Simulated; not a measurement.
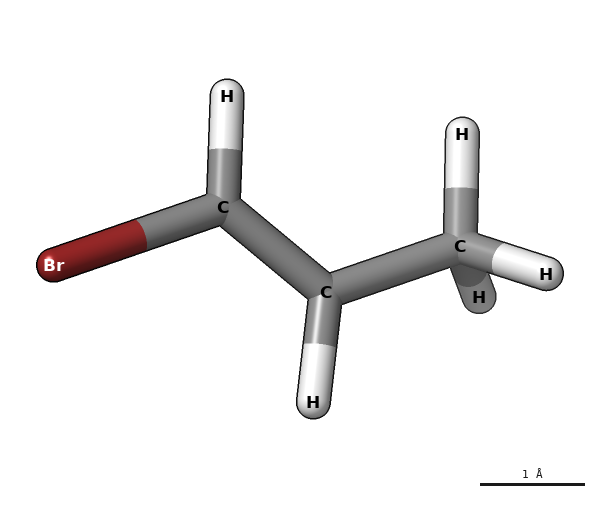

The computed structure is the end point of a PBE0-D4/def2-TZVP optimisation.

Identify the structure.

Formula C₃H₅Br. Its SMILES string is `C/C=C/Br`. It has no ring. Among its groups: alkene, C–Br bond. The point group is Cs. Coordination: 1 C tetrahedral; 2 C trigonal planar.

More results for the same structure follow; atom numbers are the same in all pictures, views and colours differ.

Geometry

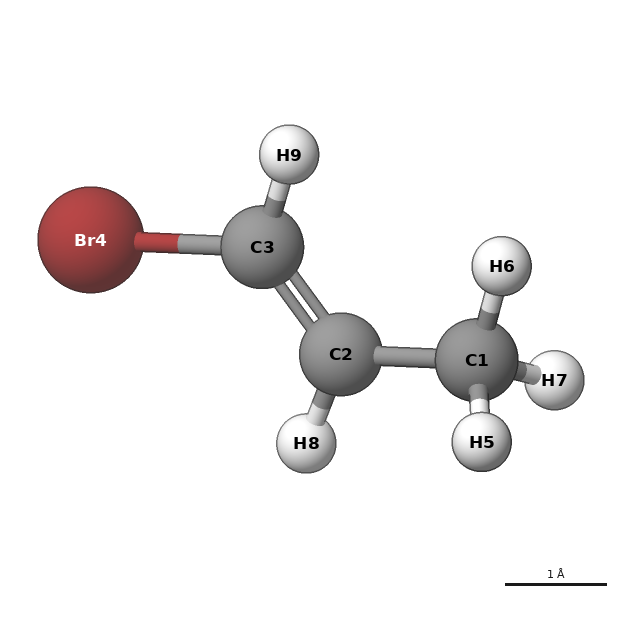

Numbered structure.

Which atoms are bonded, and how long are the bonds?

```csv
bond,length (Å),order
C1–C2,1.490,single
C1–H5,1.094,single
C1–H6,1.091,single
C1–H7,1.094,single
C2–C3,1.322,double
C2–H8,1.086,single
C3–Br4,1.882,single
C3–H9,1.083,single
```

Thermal motion

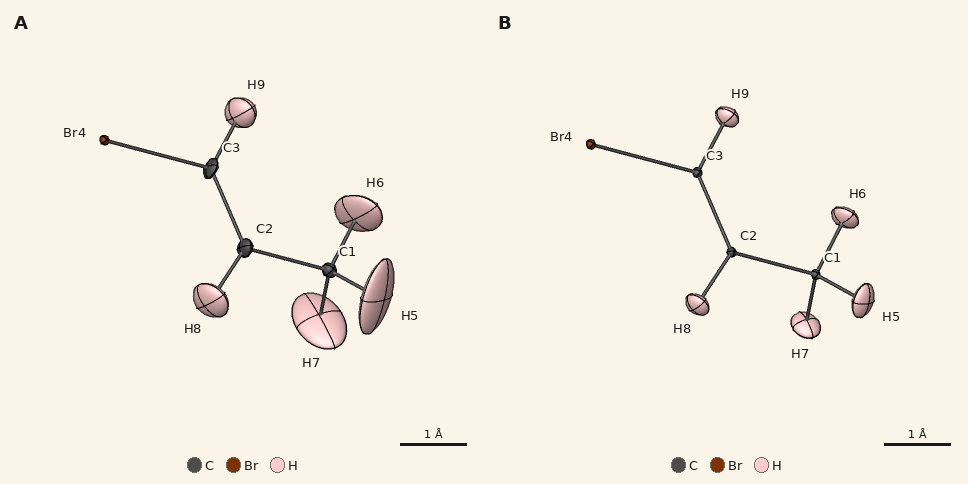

Displacement ellipsoids at the 50 % level, from the internal vibrations of the free molecule (harmonic, no overall translation or rotation; no half-axis is drawn under 0.075 Å). Vibrations computed with RKS PBE0-D4/def2-TZVP. One panel is for 0 K (zero-point motion alone), the other for 900 K.

Question: Which panel is for 900 K?

Answer: A.

Question: How much does the mean-square displacement of C2 grow, and why?

Answer: U_eq goes from 0.0020 to 0.0089 Å², a factor of 4.3. Modes below kT (626 cm⁻¹ at 900 K) grow about in proportion to T, and the lowest lies at 199 cm⁻¹; the mean-square amplitude of a mode is its zero-point value times coth(ħω/2kT), which comes close to 1 only above about 3kT.

Dipole moment

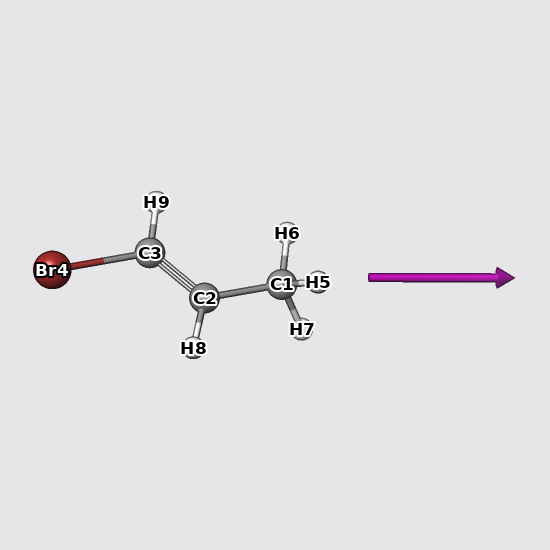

The arrow beside the molecule shows the direction of the dipole moment, from the negative to the positive end (its length means nothing). Properties computed with RKS PBE0-D4/def2-TZVP.

Question: Estimate the dipole moment.

Answer: 2.04 D; it points from the side of Br4 to the side of H5, H7 (the outermost atoms at the two ends).

Charges

The questions are on Mulliken charges. Method: RKS PBE0-D4/def2-TZVP.

List the Mulliken charges.

```
atom  value (e)
  C1      −0.34
  C2      −0.14
  C3      −0.12
 Br4      −0.08
  H5       0.13
  H6       0.12
  H7       0.13
  H8       0.13
  H9       0.14
```

Mulliken values depend strongly on the basis set and can even reverse the polarity of a bond.

Wall-clock times with 9 atoms in the input: PBE0-D4/def2-TZVP relaxation, 17 s; PBE0-D4/def2-TZVP vibrational analysis, 90 s. They ran on 4 threads of Arm Neoverse V1. Launch command: `dft run in.yaml --threads 4 --pin off --events-out ev --progress --plain --max-ram 10444MiB`. Each time covers all that its run computed. The hosts were shared with other jobs. The program was a development build.
